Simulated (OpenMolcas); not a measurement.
# C2H6Ni (NiMe2), step by step

We compute a series of 11 runs (ROHF/ANO-RCC-MB, CASSCF(12,7)/ANO-RCC-VDZP, CASPT2(12,7)/ANO-RCC-VDZP, PC-NEVPT2(12,7)/ANO-RCC-VDZP, MC-PDFT[trevPBE](12,7)/ANO-RCC-VDZP, SC-NEVPT2(12,7)/ANO-RCC-VDZP, CASPT2[IPEA 0](12,7)/ANO-RCC-VDZP) of C2H6Ni. 

Program for the calculation: OpenMolcas 26.06.

### Step 1. The structure to begin with

C2H6Ni has 9 atoms, charge 0, and is taken as a triplet. SMILES: `[CH3][Ni][CH3]`. The shape comes from GFN2-xTB, which is rough for such elements, and wasn't checked as a minimum.

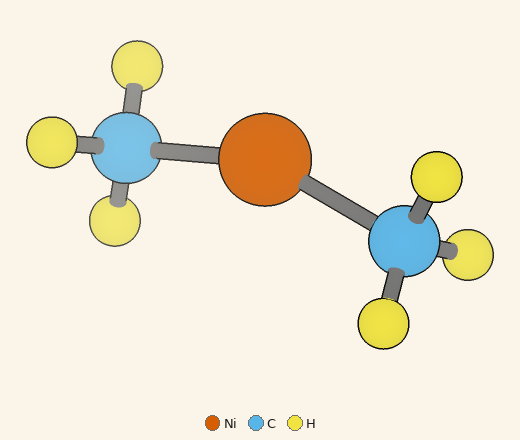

Viewed from a chosen angle; nickel orange, carbon blue, hydrogen yellow.

### Step 2. The energy at ROHF/ANO-RCC-MB (DKH2) (run 1)

File step1.inp:

```
* C2H6Ni Hartree-Fock

&GATEWAY
  XBAS
  Ni.ANO-RCC-MB
  C.ANO-RCC-MB
  H.ANO-RCC-MB
  End of Basis
  ZMAT
  Ni1
  C2 1 1.968369
  H3 2 1.095282 1 114.18659
  H4 2 1.102945 3 110.30501 1 118.03202
  H5 2 1.102185 3 110.31595 4 122.97465
  C6 1 1.964009 2 152.04275 3 -2.41218
  H7 6 1.096801 1 112.39553 2 -63.30778
  H8 6 1.10872 7 110.74999 1 110.65609
  H9 6 1.09646 7 110.38319 8 123.00537
  End of ZMAT

&SEWARD
  Relativistic
  R02E00

&SCF
  UHF
  Spin
  3
  PrOrbitals
  0

&RASSCF
  FileOrb
  $Project.UnaOrb
  Spin
  3
  Nactel
  2 0 0
  Inactive
  22
  Ras2
  2
  OutOrbitals
  Canonical
  OrbListing
  Nothing
```

Run with:

```sh
export MOLCAS_MEM=1860
pymolcas step1.inp > step1.log
```

The log of the run:

```text
--- Start Module: gateway ---
[...]
--- Stop Module: gateway /rc=_RC_ALL_IS_WELL_ ---
[...]
      Basis functions           34
[...]
--- Start Module: scf ---
[...]
       Convergence after  38 Iterations
[...]
::    Total SCF energy                              -1598.1646979357
[...]
      Total spin, S                                     1.0029934850
[...]
--- Stop Module: scf /rc=_RC_ALL_IS_WELL_ ---
[...]
--- Start Module: rasscf ---
[...]
      Number of active orbitals                  2
[...]
      Spin quantum number                      1.0
[...]
      Active orbitals                            2
[...]
      Number of CSFs                             1
[...]
      Number of root(s) required                 1
[...]
      Convergence after 13 iterations
[...]
      printout of CI-coefficients larger than  0.05 for root  1
      energy=   -1598.163564
      conf/sym  11     Coeff  Weight
             1  uu   1.00000 1.00000
      Natural orbitals and occupation numbers for root  1
      sym 1:   1.000000   1.000000
      ************************************************************************************************************************
      *                                                    Final results                                                     *
[...]
::    RASSCF root number  1 Total energy:  -1598.16356417
[...]
      Total electronic charge=   46.000000
      Total            charge=   -0.000000
[...]
      Dipole Moment (debye):
      Origin of the operator (angstrom)=    0.1598    0.0067    0.0405
                   X= -1.9077E+00               Y= -9.1653E-02               Z= -4.9182E-01           Total=  1.9722E+00
      Quadrupole Moment (debye*angstrom):
[...]
--- Stop Module: rasscf /rc=_RC_ALL_IS_WELL_ ---
[...]
```

It took 5.7 s on 1 thread of Arm Neoverse V2, shared host; peak memory 0.41 GiB.

### Step 3. The excited states at CASSCF(12,7)/ANO-RCC-VDZP (DKH2, RICD fitting, 10 states averaged) (run 2)

File step2.input:

```
&GATEWAY
XBAS
Ni.ANO-RCC-MB
C.ANO-RCC-MB
H.ANO-RCC-MB
End of Basis
ZMAT
Ni1
C2 1 1.968369
H3 2 1.095282 1 114.18659
H4 2 1.102945 3 110.30501 1 118.03202
H5 2 1.102185 3 110.31595 4 122.97465
C6 1 1.964009 2 152.04275 3 -2.41218
H7 6 1.096801 1 112.39553 2 -63.30778
H8 6 1.10872 7 110.74999 1 110.65609
H9 6 1.09646 7 110.38319 8 123.00537
End of ZMAT
&SEWARD
Relativistic=R02E00
&RASSCF
FileOrb=$CurrDir/step1.RasOrb
Alter=4
1 12 18
1 14 19
1 15 20
1 16 21
Spin=3
Nactel=12 0 0
Inactive=17
Ras2=7
CIRoot=10 10 1
OrbListing=Nothing
>>> COPY $Project.RunFile RUNFIL1
>>> COPY $Project.RasOrb INPORB
&GATEWAY
XBAS
Ni.ANO-RCC-VDZP
C.ANO-RCC-VDZP
H.ANO-RCC-VDZP
End of Basis
ZMAT
Ni1
C2 1 1.968369
H3 2 1.095282 1 114.18659
H4 2 1.102945 3 110.30501 1 118.03202
H5 2 1.102185 3 110.31595 4 122.97465
C6 1 1.964009 2 152.04275 3 -2.41218
H7 6 1.096801 1 112.39553 2 -63.30778
H8 6 1.10872 7 110.74999 1 110.65609
H9 6 1.09646 7 110.38319 8 123.00537
End of ZMAT
RICD
&SEWARD
Relativistic=R02E00
>>> COPY $Project.RunFile RUNFIL2
&EXPBAS
&RASSCF
FileOrb=$Project.ExpOrb
Spin=3
Nactel=12 0 0
Inactive=17
Ras2=7
CIRoot=10 10 1
OrbListing=Nothing
OrbAppear=Compact
```

Run with:

```sh
export MOLCAS_MEM=1860
pymolcas step2.input > step2.log
```

The log of the run, shortened:

```text
--- Start Module: gateway ---
[...]
--- Stop Module: gateway /rc=_RC_ALL_IS_WELL_ ---
[...]
      Basis functions           34
[...]
      Number of active orbitals                  7
[...]
      Spin quantum number                      1.0
[...]
      Active orbitals                            7
[...]
      Number of CSFs                            21
[...]
      Number of root(s) required                10
[...]
      Convergence after111 iterations
[...]
      printout of CI-coefficients larger than  0.05 for root  1
      energy=   -1598.165632
      conf/sym  1111111     Coeff  Weight
             1  22222uu  -0.84978 0.72213
             7  22u222u  -0.44290 0.19616
            14  2u2u222   0.28088 0.07889
[...]
      Natural orbitals and occupation numbers for root  1
      sym 1:   1.999443   1.921104   2.000000   1.921104   1.999443   1.079453   1.079453
      Natural orbitals and occupation numbers for root  2
      sym 1:   2.000000   1.090913   2.000000   1.909087   2.000000   1.909087   1.090913
      Natural orbitals and occupation numbers for root  3
      sym 1:   2.000000   1.380141   1.619859   1.619859   2.000000   2.000000   1.380141
[...]
::    RASSCF root number  1 Total energy:  -1598.16563162
::    RASSCF root number  2 Total energy:  -1598.16068807
[...]
      Basis functions           92
[...]
      Convergence after 22 iterations
[...]
      Natural orbitals and occupation numbers for root  7
      sym 1:   2.000000   1.242136   1.242136   1.757864   2.000000   2.000000   1.757864
      Natural orbitals and occupation numbers for root  8
      sym 1:   1.999763   1.700369   1.299868   1.700369   1.999763   2.000000   1.299868
      Natural orbitals and occupation numbers for root  9
      sym 1:   2.000000   1.217872   2.000000   1.782128   2.000000   1.217872   1.782128
      Natural orbitals and occupation numbers for root 10
      sym 1:   2.000000   1.878421   2.000000   1.121579   2.000000   1.121579   1.878421
      ************************************************************************************************************************
      *                                                    Final results                                                     *
[...]
::    RASSCF root number  7 Total energy:  -1598.29716686
::    RASSCF root number  8 Total energy:  -1598.22699362
::    RASSCF root number  9 Total energy:  -1598.22266997
::    RASSCF root number 10 Total energy:  -1598.20266548
[...]
```

Run time: 31 s. Hardware: 1 thread of Arm Neoverse V2, shared host; peak memory 0.41 GiB.

The roots found:

```csv
excited state,energy (eV)
1,0.001
2,0.079
3,0.204
4,0.207
5,0.273
6,0.284
7,2.193
8,2.311
9,2.855
```

Runs 3 to 10 aren't shown in full; the table further down has their settings and results.

### Step 4. The excited states at CASPT2[IPEA 0](12,7)/ANO-RCC-VDZP (DKH2, RICD fitting, ipea shift 0 Eh, pt2 variant MS, real shift 0.2 Eh, 10 states averaged) (run 11)

File step11.input:

```
&GATEWAY
XBAS
Ni.ANO-RCC-VDZP
C.ANO-RCC-VDZP
H.ANO-RCC-VDZP
End of Basis
ZMAT
Ni1
C2 1 1.968369
H3 2 1.095282 1 114.18659
H4 2 1.102945 3 110.30501 1 118.03202
H5 2 1.102185 3 110.31595 4 122.97465
C6 1 1.964009 2 152.04275 3 -2.41218
H7 6 1.096801 1 112.39553 2 -63.30778
H8 6 1.10872 7 110.74999 1 110.65609
H9 6 1.09646 7 110.38319 8 123.00537
End of ZMAT
RICD
&SEWARD
RELATIVISTIC
R02E00
&RASSCF
FILEORB
$CurrDir/step2.RasOrb
SPIN
3
NACTEL
12 0 0
INACTIVE
17
RAS2
7
CIROOT
10 10 1
ORBLISTING
Nothing
ORBAPPEAR
Compact
&CASPT2
MULTISTATE
all
IPEA
0
SHIFT
0.2
PROPERTIES
```

Run with:

```sh
export MOLCAS_MEM=1860
pymolcas step11.input > step11.log
```

The log of the run, shortened:

```text
--- Start Module: gateway ---
[...]
      Basis functions           92
[...]
      Number of active orbitals                  7
[...]
      Spin quantum number                      1.0
[...]
      Active orbitals                            7
[...]
      Number of CSFs                            21
[...]
      Number of root(s) required                10
[...]
      Convergence after  4 iterations
[...]
      printout of CI-coefficients larger than  0.05 for root  1
      energy=   -1598.307597
      conf/sym  1111111     Coeff  Weight
             1  22222uu   0.70902 0.50271
             3  222u22u  -0.06293 0.00396
             5  222u2u2  -0.16864 0.02844
             7  22u222u   0.09607 0.00923
             8  22u22u2   0.16603 0.02757
            10  22uu222  -0.15660 0.02452
[...]
      Natural orbitals and occupation numbers for root  1
      sym 1:   1.999957   1.904097   2.000000   1.904097   1.999957   1.095946   1.095946
      Natural orbitals and occupation numbers for root  2
      sym 1:   1.999969   1.102057   2.000000   1.897974   1.999969   1.897974   1.102057
      Natural orbitals and occupation numbers for root  3
      sym 1:   2.000000   1.530622   1.530622   1.469378   2.000000   2.000000   1.469378
[...]
      Natural orbitals and occupation numbers for root  7
      sym 1:   2.000000   1.242148   1.242148   1.757852   2.000000   2.000000   1.757852
      Natural orbitals and occupation numbers for root  8
      sym 1:   1.999763   1.700369   1.299868   1.700369   1.999763   2.000000   1.299868
      Natural orbitals and occupation numbers for root  9
      sym 1:   2.000000   1.217873   2.000000   1.782127   2.000000   1.217873   1.782127
      Natural orbitals and occupation numbers for root 10
      sym 1:   2.000000   1.878422   2.000000   1.121578   2.000000   1.121578   1.878422
      ************************************************************************************************************************
      *                                                    Final results                                                     *
[...]
::    RASSCF root number  1 Total energy:  -1598.30759735
::    RASSCF root number  2 Total energy:  -1598.30755070
[...]
::    MS-CASPT2 Root  7     Total energy:  -1599.15412860
::    MS-CASPT2 Root  8     Total energy:  -1599.11147486
::    MS-CASPT2 Root  9     Total energy:  -1599.10245771
::    MS-CASPT2 Root 10     Total energy:  -1599.07378713
[...]
```

It took 34 s on 1 thread of Arm Neoverse V2, shared host; peak memory 0.18 GiB.

The roots found:

```csv
excited state,energy (eV)
1,0.025
2,0.039
3,0.259
4,0.361
5,0.491
6,0.496
7,1.657
8,1.902
9,2.682
```

### Step 5. Overview of the runs

```csv
run,level,integral approximation,task,partner,energy (Eh),dipole moment (D) of the reference,wall time
1,ROHF/ANO-RCC-MB (DKH2),none,energy,base,-1598.163564,1.97,5.7 s
2,"CASSCF(12,7)/ANO-RCC-VDZP (DKH2, RICD fitting, 10 states averaged)",RICD,excited,base,-1598.307597,1.65,31 s
3,"CASSCF(12,7)/ANO-RCC-VDZP (DKH2, RICD fitting, multiplet size 3, 10 states averaged, second multiplicity 1, second roots 5)",RICD,magnetism,base,-1598.307597,–,29 s
4,"CASPT2(12,7)/ANO-RCC-VDZP (DKH2, RICD fitting, ipea shift 0.25 Eh, multiplet size 3, pt2 variant SS, 10 states averaged)",RICD,magnetism,base,-1599.165196,–,48 s
5,"PC-NEVPT2(12,7)/ANO-RCC-VDZP (DKH2, RICD fitting, pt2 variant QD-PC-NEVPT2, 10 states averaged)",RICD,excited,base,-1599.116839,1.65,26 s
6,"MC-PDFT[trevPBE](12,7)/ANO-RCC-VDZP (DKH2, RICD fitting, 10 states averaged)",RICD,excited,base,-1600.250160,1.65,29 s
7,"CASPT2(12,7)/ANO-RCC-VDZP (DKH2, RICD fitting, ipea shift 0.25 Eh, pt2 variant SS)",RICD,energy,other spin,-1599.098521,1.67,30 s
8,"SC-NEVPT2(12,7)/ANO-RCC-VDZP (DKH2, RICD fitting, pt2 variant SC-NEVPT2)",RICD,energy,other spin,-1599.044959,1.67,32 s
9,"CASPT2(12,7)/ANO-RCC-VDZP (DKH2, RICD fitting, ipea shift 0.25 Eh, pt2 variant SS)",RICD,energy,base,-1599.162597,1.65,22 s
10,"SC-NEVPT2(12,7)/ANO-RCC-VDZP (DKH2, RICD fitting, pt2 variant SC-NEVPT2)",RICD,energy,base,-1599.094285,1.65,20 s
11,"CASPT2[IPEA 0](12,7)/ANO-RCC-VDZP (DKH2, RICD fitting, ipea shift 0 Eh, pt2 variant MS, real shift 0.2 Eh, 10 states averaged)",RICD,excited,base,-1599.172365,1.65,34 s
```

### Step 6. Summary of results

| quantity | value |
| --- | --- |
| run 11, CASPT2[IPEA 0](12,7)/ANO-RCC-VDZP: energy of the lowest of 10 roots | -1599.17236 Eh |
| run 11, CASPT2[IPEA 0](12,7)/ANO-RCC-VDZP: dipole moment (CASSCF density) | 1.65 D |
| run 11, CASPT2[IPEA 0](12,7)/ANO-RCC-VDZP: lowest excitation energy within this active space | 0.02 eV |

**Reading.** In run 1 the basis is minimal, so the values are rough. All runs together took 5.1 min, the longest 48 s.
